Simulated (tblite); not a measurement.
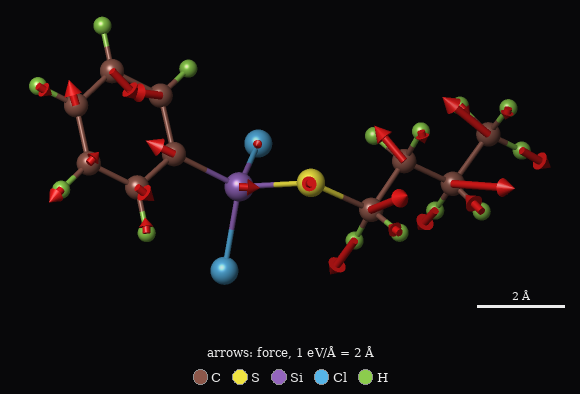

Starting geometry of C$_{10}$H$_{14}$Cl$_{2}$SSi with the computed forces as red arrows. A ball-and-stick model, seen at a tilt.

These are results of GFN2-xTB geometry optimisation, gas phase in tblite 0.8.0, not measurements. 

Question: What follows when this structure is relaxed?

Answer: It isn't relaxed: the largest force vector, on a C atom, is 0.93 eV/Å. The final displacements have little in common with the starting forces (cosine between the two patterns 0.02). The atom that moves furthest after the best rigid fit is a Cl atom (1.64 Å). By element the largest moves are Cl 1.64 Å, H 1.04 Å, Si 0.97 Å, C 0.65 Å, S 0.58 Å. Among the contacts that change: C–H 1.069 → 1.089 Å, C–H 1.106 → 1.092 Å, C–Si 1.872 → 1.883 Å, C–S 1.842 → 1.833 Å. Among other motions, torsion angles change about S–Si by about 30°, C–S by about 20°. After 218 geometry steps the energy has fallen by 0.065 eV.

Timing: the GFN2-xTB geometry optimisation behind this (28 atoms in its input) took 5.4 s (wall time) on 2 threads of Intel Xeon Platinum 8488C, with a peak memory of 0.19 GiB. The host was shared with other jobs.
